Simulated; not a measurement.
# Ag2B5: what a guessed cell relaxes into, part 3 of 3

Aim: relax a trial structure of Ag2B5 and see where it ends.

DFT PBE, scalar-relativistic, plane waves, PAW. The steps go on from the part before.

**4. Relaxation on the finer mesh**

The end of the coarse run is made exact in the group found at a tolerance of 0.06 Å and reduced to its primitive cell.

input.yaml reads:

```yaml
crystal:
  lattice:
    - [5.5415717412, 0.0, 0.0]
    - [-2.7707858706, 4.7991419048, 0.0]
    - [0.0, 0.0, 5.3566157217]
  atoms:
    - { symbol: Ag, position: [0.0, 0.0, 0.0] }
    - { symbol: Ag, position: [0.0, 0.0, 0.5] }
    - { symbol: B, position: [0.5, 0.0, 0.0] }
    - { symbol: B, position: [0.0, 0.5, 0.0] }
    - { symbol: B, position: [0.5, 0.5, 0.0] }
    - { symbol: B, position: [0.3333333333, 0.6666666667, 0.0] }
    - { symbol: B, position: [0.6666666667, 0.3333333333, 0.0] }
basis:
  ecutwfc: 420
kpoints:
  mp_grid: { grid: [12, 12, 8] }
hamiltonian:
  xc: pbe
scf:
  occupations: { method: gaussian, width: 0.1 }
output:
  forces: true
  stress: true
  eigenvalues: true
  write_density: true
  write_potential: true
  elf: true
  volumetric_format: npy
relax:
  adjacent_minimum: "off"
  f_tol: 0.01
  max_steps: 80
  cell: { stress_tol: 0.05 }
```

Command:

```bash
$ dft run input.yaml --threads 1 --pin off --max-ram 2560MiB --backend cpu --events-out ev --progress --plain --runs-dir out
```

Output:

```text
Warning: RAYON_NUM_THREADS=1 ignored (pool sized by the plan → 1); use --threads N
Engine: dft, x86_64-unknown-linux-gnu
Pseudopotentials: kind: paw
Pseudopotential: Ag, paw, valence charge 19, recommended cutoff 420 eV (normal), Ag.paw
Pseudopotential: B, paw, valence charge 3, recommended cutoff 420 eV (normal), B.paw
Functional definition: PBE
  parameter kappa = 0.804
  parameter beta = 0.06672455060314922
  exchange = pbe_x(kappa = kappa, mu = beta*pi^2/3)
  correlation = pbe_c(beta = beta)
Crystal: 7 atoms, lattice volume = 142.458 Å³
Basis set: ecut = 420 eV, 2777 PW (Γ), exchange–correlation on 80×80×72 points (8 copies of the dense FFT grid, shifted against one another)
Bands: 34, of which v1, the nominal top of the filled ones, is band 27 counted from 1 (26 counted from 0)
Symmetry: 24 space group operations
Space group: P6/mmm (ITA 191), of the structure as read, at distance tolerance 5.2e-5 Å
k-points: 95 of 1152
Non-local potential: Ag, projectors of the file, l = 0: 3, l = 1: 2, l = 2: 2, l = 3: 1
Non-local potential: B, projectors of the file, l = 0: 2, l = 1: 2, l = 2: 1
PAW form: soft (Blöchl's): semilocal exchange-correlation on the pseudo side does not see the compensation charge
PAW one-centre angular grid: Ag, 590 points (default); XC on 64 Gauss nodes
PAW one-centre angular grid: B, 110 points (default); XC on 64 Gauss nodes
Initial density: superposition of atomic densities (neutral atoms: chi_scale 0, normalization atom), corrected by the library's trained network
Initial wavefunctions: pseudopotential atomic-orbital guess
Functional: x = pbe(κ = 0.804, μ = 0.2195149727645171), c = pbe(β = 0.06672455060314922)
SCF iter   1: F=—  HF=-15953.186701 eV  |F-HF|=—  |Δ(HF+E_count)|=         —  Δρ=4.20e-3  dr2=5.24e-2  ethr=1.77e-3  ⟨swp⟩=6.4  Hψ=14125  notcnv=0  defer=1
preconditioner: auto → LDOS  [metal: Δε(μ)=0.019 eV  Ē_g=7.134 eV  σ=0.100 eV  W_gap=0.11  n_scr=26 (ndim 8)  ℏωp=18.9 eV  f_vac=0.188  D(μ)=1.83/eV (n_scr^D=8)  β→1.0]
SCF iter   2: F=—  HF=-15953.183169 eV  |F-HF|=—  |Δ(HF+E_count)|=   3.53e-3  Δρ=4.13e-3  dr2=2.12e-2  ethr=9.88e-5  ⟨swp⟩=2.0  Hψ=5928  notcnv=0  defer=164
SCF iter   3: F=—  HF=-15953.180352 eV  |F-HF|=—  |Δ(HF+E_count)|=   2.82e-3  Δρ=2.66e-3  dr2=9.77e-3  ethr=4.00e-5  ⟨swp⟩=2.0  Hψ=5740  notcnv=0  defer=164
SCF iter   4: F=—  HF=-15953.178280 eV  |F-HF|=—  |Δ(HF+E_count)|=   2.07e-3  Δρ=1.09e-3  dr2=1.72e-3  ethr=1.84e-5  ⟨swp⟩=2.1  Hψ=3880  notcnv=0  defer=151
SCF iter   5: F=—  HF=-15953.177874 eV  |F-HF|=—  |Δ(HF+E_count)|=   4.06e-4  Δρ=2.28e-4  dr2=7.44e-5  ethr=3.24e-6  ⟨swp⟩=2.2  Hψ=4433  notcnv=0  defer=151
SCF iter   6: F=—  HF=-15953.177824 eV  |F-HF|=—  |Δ(HF+E_count)|=   5.05e-5  Δρ=2.65e-5  dr2=8.44e-7  ethr=1.40e-7  ⟨swp⟩=2.0  Hψ=5457  notcnv=0  defer=149
SCF iter   7: F=-15953.177824 eV  HF=-15953.177824 eV  |F-HF|=8.70e-9  |Δ(HF+E_count)|=   1.52e-7  Δρ=4.00e-6  dr2=1.44e-8  ethr=1.89e-10  ⟨swp⟩=14.4  Hψ=23543  notcnv=0
SCF 1 converged in 7 iterations: F = -15953.177824 eV  dr2 = 1.44e-8
relax step   1: F+E_penalty+E_count = -15953.17782372 eV  Δ(F+E_penalty+E_count) = +0.000e0 eV  max|allowed force component| = 2.776e-17 eV/Å  Δτ_max = 0.0000 Å  P = -0.236 GPa  Ω = 142.458 Å³  (7 SCF iters, dr2 threshold 1.00e-7 eV, accepted)
Crystal: 7 atoms, lattice volume = 141.998 Å³
Basis set: ecut = 420 eV, 2729 PW (Γ), exchange–correlation on 80×80×72 points (8 copies of the dense FFT grid, shifted against one another)
Initial density: handed on by an earlier stage of this run
Initial wavefunctions: those handed on with the density
iter 1 solved again at ethr=1.40e-6 eV; its pass at ethr=3.10e-3 eV (dr2=7.42e-4 eV) is discarded
SCF iter   1: F=—  HF=-15953.178754 eV  |F-HF|=—  |Δ(HF+E_count)|=         —  Δρ=4.33e-4  dr2=7.72e-4  ethr=1.40e-6  ⟨swp⟩=2.1  Hψ=13981  notcnv=0
preconditioner: auto → LDOS  [metal: Δε(μ)=0.020 eV  Ē_g=7.067 eV  σ=0.100 eV  W_gap=0.11  n_scr=26 (ndim 8)  ℏωp=19.0 eV  f_vac=0.188  D(μ)=1.64/eV (n_scr^D=8)  β→1.0]
SCF iter   2: F=—  HF=-15953.178601 eV  |F-HF|=—  |Δ(HF+E_count)|=   1.53e-4  Δρ=3.73e-4  dr2=2.26e-4  ethr=1.40e-6  ⟨swp⟩=2.0  Hψ=4987  notcnv=0
SCF iter   3: F=—  HF=-15953.178567 eV  |F-HF|=—  |Δ(HF+E_count)|=   3.42e-5  Δρ=2.32e-4  dr2=7.00e-5  ethr=4.27e-7  ⟨swp⟩=2.0  Hψ=5741  notcnv=0
SCF iter   4: F=—  HF=-15953.178501 eV  |F-HF|=—  |Δ(HF+E_count)|=   6.56e-5  Δρ=4.75e-5  dr2=3.06e-6  ethr=1.32e-7  ⟨swp⟩=2.1  Hψ=4538  notcnv=0
SCF iter   5: F=-15953.178501 eV  HF=-15953.178501 eV  |F-HF|=1.18e-7  |Δ(HF+E_count)|=   1.72e-7  Δρ=1.03e-5  dr2=1.46e-7  ethr=3.81e-10  ⟨swp⟩=8.0  Hψ=24035  notcnv=0
SCF 2 converged in 5 iterations: F = -15953.178501 eV  dr2 = 1.46e-7
relax step   2: F+E_penalty+E_count = -15953.17850071 eV  Δ(F+E_penalty+E_count) = -6.770e-4 eV  max|allowed force component| = 7.005e-17 eV/Å  Δτ_max = 0.0000 Å  P = -0.075 GPa  Ω = 141.998 Å³  energy of the carried Pulay correction = +2.778e-4 eV  (5 SCF iters, dr2 threshold 2.02e-7 eV, accepted)
Crystal: 7 atoms, lattice volume = 141.815 Å³
iter 1 solved again at ethr=2.71e-7 eV; its pass at ethr=3.10e-3 eV (dr2=1.44e-4 eV) is discarded
SCF iter   1: F=—  HF=-15953.178734 eV  |F-HF|=—  |Δ(HF+E_count)|=         —  Δρ=1.91e-4  dr2=1.50e-4  ethr=2.71e-7  ⟨swp⟩=2.2  Hψ=12947  notcnv=0
preconditioner: auto → LDOS  [metal: Δε(μ)=0.004 eV  Ē_g=7.072 eV  σ=0.100 eV  W_gap=0.03  n_scr=26 (ndim 8)  ℏωp=19.0 eV  f_vac=0.189  D(μ)=1.63/eV (n_scr^D=8)  β→1.0]
SCF iter   2: F=—  HF=-15953.178712 eV  |F-HF|=—  |Δ(HF+E_count)|=   2.24e-5  Δρ=1.65e-4  dr2=4.34e-5  ethr=2.71e-7  ⟨swp⟩=2.0  Hψ=4986  notcnv=0
SCF iter   3: F=—  HF=-15953.178667 eV  |F-HF|=—  |Δ(HF+E_count)|=   4.53e-5  Δρ=1.04e-4  dr2=1.42e-5  ethr=8.20e-8  ⟨swp⟩=2.0  Hψ=5736  notcnv=0
SCF iter   4: F=—  HF=-15953.178655 eV  |F-HF|=—  |Δ(HF+E_count)|=   1.15e-5  Δρ=2.17e-5  dr2=6.50e-7  ethr=2.67e-8  ⟨swp⟩=2.0  Hψ=4343  notcnv=0
SCF iter   5: F=-15953.178655 eV  HF=-15953.178655 eV  |F-HF|=1.17e-8  |Δ(HF+E_count)|=   5.22e-8  Δρ=3.49e-6  dr2=1.62e-8  ethr=4.44e-11  ⟨swp⟩=7.8  Hψ=23035  notcnv=0
SCF 3 converged in 5 iterations: F = -15953.178655 eV  dr2 = 1.62e-8
relax step   3: F+E_penalty+E_count = -15953.17865515 eV  Δ(F+E_penalty+E_count) = -1.544e-4 eV  max|allowed force component| = 7.401e-17 eV/Å  Δτ_max = 0.0000 Å  P = +0.000 GPa  Ω = 141.815 Å³  energy of the carried Pulay correction = +3.897e-4 eV  (5 SCF iters, dr2 threshold 2.35e-8 eV, accepted)
Initial wavefunctions: pseudopotential atomic-orbital guess (no wavefunctions were taken with the density)
iter 1 solved again at ethr=9.35e-8 eV; its pass at ethr=3.10e-3 eV (dr2=4.95e-5 eV) is discarded
SCF iter   1: F=—  HF=-15953.178303 eV  |F-HF|=—  |Δ(HF+E_count)|=         —  Δρ=1.07e-5  dr2=3.79e-8  ethr=9.35e-8  ⟨swp⟩=3.8  Hψ=22120  notcnv=0
preconditioner: auto → LDOS  [metal: Δε(μ)=0.005 eV  Ē_g=7.074 eV  σ=0.100 eV  W_gap=0.03  n_scr=26 (ndim 8)  ℏωp=19.0 eV  f_vac=0.189  D(μ)=1.63/eV (n_scr^D=8)  β→1.0]
SCF iter   2: F=—  HF=-15953.178263 eV  |F-HF|=—  |Δ(HF+E_count)|=   3.94e-5  Δρ=7.80e-6  dr2=7.18e-8  ethr=7.15e-11  ⟨swp⟩=2.9  Hψ=6177  notcnv=0
SCF iter   3: F=—  HF=-15953.178263 eV  |F-HF|=—  |Δ(HF+E_count)|=   1.90e-8  Δρ=2.31e-6  dr2=7.41e-9  ethr=7.15e-11  ⟨swp⟩=2.0  Hψ=5603  notcnv=0
SCF iter   4: F=—  HF=-15953.178263 eV  |F-HF|=—  |Δ(HF+E_count)|=   1.88e-9  Δρ=3.68e-7  dr2=1.85e-10  ethr=1.40e-11  ⟨swp⟩=2.0  Hψ=4361  notcnv=0
SCF iter   5: F=-15953.178263 eV  HF=-15953.178263 eV  |F-HF|=3.64e-11  |Δ(HF+E_count)|=    0.00e0  Δρ=1.91e-7  dr2=4.79e-11  ethr=1.00e-12  ⟨swp⟩=8.2  Hψ=16243  notcnv=0
SCF 4 converged in 5 iterations: F = -15953.178263 eV  dr2 = 4.79e-11
relax step   4: F+E_penalty+E_count = -15953.17826326 eV  Δ(F+E_penalty+E_count) = +3.919e-4 eV  max|allowed force component| = 1.454e-16 eV/Å  Δτ_max = 0.0000 Å  P = -0.002 GPa  Ω = 141.815 Å³  stress off target by 2.86e-3 GPa  SCF on the basis re-selected at this cell (its energy is not comparable with the rows above)  (5 SCF iters)
basis re-selected at this cell: Δ(F+E_penalty+E_count) = +3.919e-4 eV, ΔP = -0.002 GPa vs the last step (what re-selecting the basis moved, of the pressure what is left beyond the Pulay correction that the steps carried, after the strain that the cell walked since its last selection, with what the two solves' SCF thresholds leave and, on support functions, any second-order correction that the steps lacked; it is no measure of the basis error at this ecutwfc). This SCF's stress stands 2.86e-3 GPa from its target on what of the cell is left free (relax.cell.stress_tol is 5.00e-2 GPa) and its largest allowed force component is 1.45e-16 eV/Å (relax.f_tol is 1.00e-2 eV/Å): within both
SCF converged after 5 iterations
Free energy (F): -15953.178263 eV
Harris-Foulkes:  -15953.178263 eV  (|F-HF|=3.64e-11)
Internal energy: -15953.170124 eV  (E = F + TS)
E sigma→0 (E₀):  -15953.174194 eV
Entropy (-TS):   -0.008139 eV (-1.163 meV/atom)
Fermi energy:    3.897481 eV
--- Per-component energies (eV) ---
  E_band       = -957.104680
  E_kinetic    = 1278.601981
  E_local      = -8694.649270  (includes V_loc(G=0)·N_el)
  E_nonlocal   = 229.895667
  E_hartree    = 3858.463545
  E_xc         = -519.024239
  E_vxc        = -644.567445  (∫ρ·V_xc dr)
  E_paw        = -8201.120456  (= ΣΔE_a)
  E_vpaw       = -843.313810  (= ΣTr[D̂ρ^β])
  E_aug_tail   = 0.000616  (compensation charges beyond the density's cutoff)
  E_ewald      = -3905.337970
  E_smearing   = -0.008139  (= −TS)
  E_closure    = -0.000000  (closes the sum)
  Σ components = -15953.178263   (vs F -15953.178263, Δ=0.00e0)
--- Forces (eV/Å), atoms counted from 1 ---
  atom   1  Ag    -0.00000000    -0.00000000     0.00000000
  atom   2  Ag    -0.00000000     0.00000000     0.00000000
  atom   3  B      0.00000000     0.00000000     0.00000000
  atom   4  B      0.00000000     0.00000000     0.00000000
  atom   5  B     -0.00000000     0.00000000     0.00000000
  atom   6  B      0.00000000     0.00000000    -0.00000000
  atom   7  B      0.00000000    -0.00000000     0.00000000
  max |Σ_I F_I| component: 2.78e-17 eV/Å
--- Stress (GPa, compression-positive) ---
       -0.002864       0.000000       0.000000
       -0.000000      -0.002864       0.000000
        0.000000       0.000000      -0.000997
  P = ⅓ Tr σ = -0.0022 GPa (-0.022 kbar)
--- Band table (eV; the first three rows and the last of 95) ---
  k-point 0: bands = ["-87.5023", "-86.7949", "-51.0484", "-50.9731", "-50.9731", "-50.3752", "-50.2662", "-50.2662", "-6.1854", "-3.2555", "-2.1868", "-2.1868", "-1.2812", "-0.3736", "-0.3736", "0.2488", "0.2488", "0.8430", "0.8430", "0.9452", "0.9452", "1.3514", "1.3514", "1.5223", "1.5303", "3.1302", "5.6011", "5.6011", "6.4274", "6.4558", "6.4558", "7.8858", "8.2540", "8.8456"]
  k-point 1: bands = ["-87.5023", "-86.7949", "-51.0462", "-50.9730", "-50.9730", "-50.3777", "-50.2663", "-50.2663", "-6.1798", "-3.2540", "-2.1833", "-2.1833", "-1.1793", "-0.3352", "-0.3352", "0.2446", "0.2446", "0.8441", "0.8441", "0.9391", "0.9391", "1.2975", "1.2975", "1.3687", "1.4769", "3.2767", "5.6345", "5.6345", "6.3894", "6.4289", "6.4289", "7.0312", "8.8466", "9.0459"]
  k-point 2: bands = ["-87.5023", "-86.7950", "-51.0406", "-50.9730", "-50.9730", "-50.3837", "-50.2663", "-50.2663", "-6.1664", "-3.2505", "-2.1749", "-2.1749", "-0.8855", "-0.2275", "-0.2275", "0.2279", "0.2279", "0.8471", "0.8471", "0.9238", "0.9238", "1.1309", "1.1607", "1.1607", "1.2062", "3.6171", "5.7164", "5.7164", "6.0774", "6.3013", "6.3662", "6.3662", "8.8494", "9.9659"]
  k-point 94: bands = ["-87.5022", "-86.7950", "-51.0325", "-50.9729", "-50.9729", "-50.3923", "-50.2664", "-50.2664", "-5.0953", "-5.0953", "-2.7507", "-0.5401", "-0.5401", "-0.0393", "-0.0119", "-0.0119", "0.4332", "0.5558", "0.5558", "0.8268", "0.8268", "0.9082", "0.9082", "1.8622", "2.8330", "2.8330", "2.8832", "3.3284", "6.9412", "7.0665", "7.0665", "8.7298", "9.3150", "9.3150"]
--- Relaxed structure (3 steps of the walk, 3 accepted, 1 SCFs on fresh bases) ---
  F+E_penalty+E_count = -15953.17826326 eV   max|allowed force component| = 1.454e-16 eV/Å   (the final SCF, on the basis selected at the relaxed cell)
  cell:  # Å, volume = 141.8148 Å³
    - [5.534620647393116, 0.0, 0.0]
    - [-2.767310323696558, 4.7931220809523145, 0.0]
    - [0.0, 0.0, 5.345830647742585]
  atoms:
    - { symbol: Ag, position: [2.412329008400596e-35, 1.8870990826659842e-35, 0.0] }
    - { symbol: Ag, position: [-8.198868745940262e-36, -3.1292402510030876e-35, 0.5] }
    - { symbol: B, position: [0.5, 8.838312159321702e-36, 0.0] }
    - { symbol: B, position: [-2.7755575615628914e-17, 0.49999999999999994, 0.0] }
    - { symbol: B, position: [0.5, 0.49999999999999994, 0.0] }
    - { symbol: B, position: [0.33333333333333326, 0.6666666666666666, 0.0] }
    - { symbol: B, position: [0.6666666666666667, 0.33333333333333326, 0.0] }
```

Wall time 2 min (1 thread of Intel Xeon Platinum 8259CL at 2.50GHz (Skylake/Cascade Lake), shared host); peak memory 0.67 GiB.

The steps of the relaxation:

```csv
step,energy from step 1 (eV/cell),largest force component (eV/Å),pressure (GPa),volume (Å³)
1,0.0000,0.0000,-0.24,142.46
2,-0.0007,0.0000,-0.07,142.00
3,-0.0008,0.0000,0.00,141.81
4,-0.0004,0.0000,0.00,141.81
```

Step 1 is the start. Step 4 repeats the geometry before it on a plane-wave basis chosen anew for that cell, so its energy need not be comparable with the rows above.

|  | before | after | change |
| --- | --- | --- | --- |
| a (Å) | 5.542 | 5.535 | -0.1 % |
| b (Å) | 5.542 | 5.535 | -0.1 % |
| c (Å) | 5.357 | 5.346 | -0.2 % |
| volume (Å³/atom) | 20.35 | 20.26 | -0.5 % |
| shortest distance (Å) | 1.600 | 1.598 | -0.1 % |
| space group (0.01 Å) | P6/mmm | P6/mmm | same |

Forces and stress were held to the start's 24 operations: a distortion of lower symmetry was not tested.

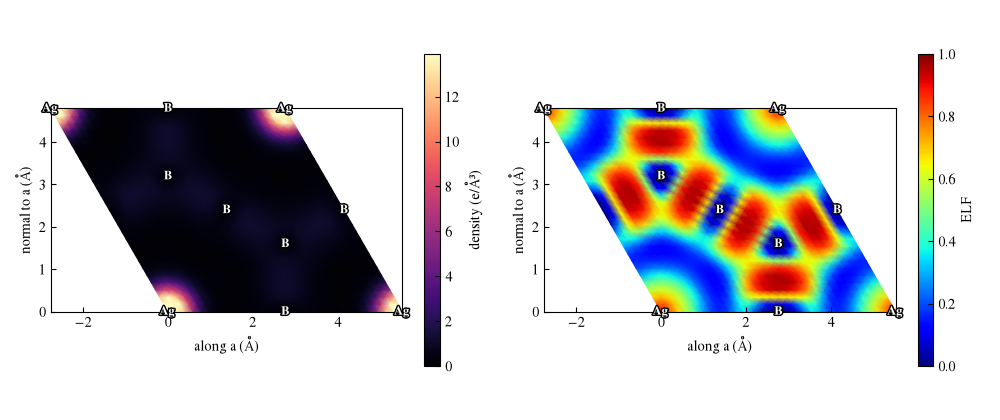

Density (left) and ELF (right) in a lattice plane of the grid's cell (edges 5.53 and 5.53 Å, at 0.000 of the third edge), which holds Ag and B. Only atoms in the plane are labelled; the density scale stops at 13.90 e/Å³. Both are smooth fields of the valence electrons: close to the nuclei they are not physical.

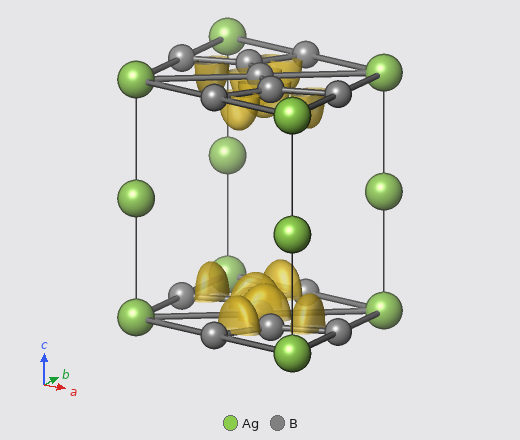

Surface of ELF = 0.85, drawn in one cell.

Outside the cores ELF peaks at 0.96 on the B–B line, 0.7 Å from B.

**5. Results**

What follows sums up all 3 parts. Changes of volume or cell count from the first structure of part 1.

```
                              quantity                                                                       value
symmetry at the end (tolerance 0.05 Å)                                                space group P6/mmm (No. 191)
                     conventional cell  a = 5.535 Å, b = 5.535 Å, c = 5.346 Å, α = 90.00°, β = 90.00°, γ = 120.00°
                                volume                                                               20.26 Å³/atom
              energy over the elements                                                               +1.07 eV/atom
                       gap on the mesh                                                                none (metal)
```

What this shows: The space group P6/mmm (No. 191) is kept, and the volume per atom grows by 99.0 % from the first guess. With a positive formation energy it can't be a ground state. No finished test with a distortion of lower symmetry is shown, so the end may be a saddle point.
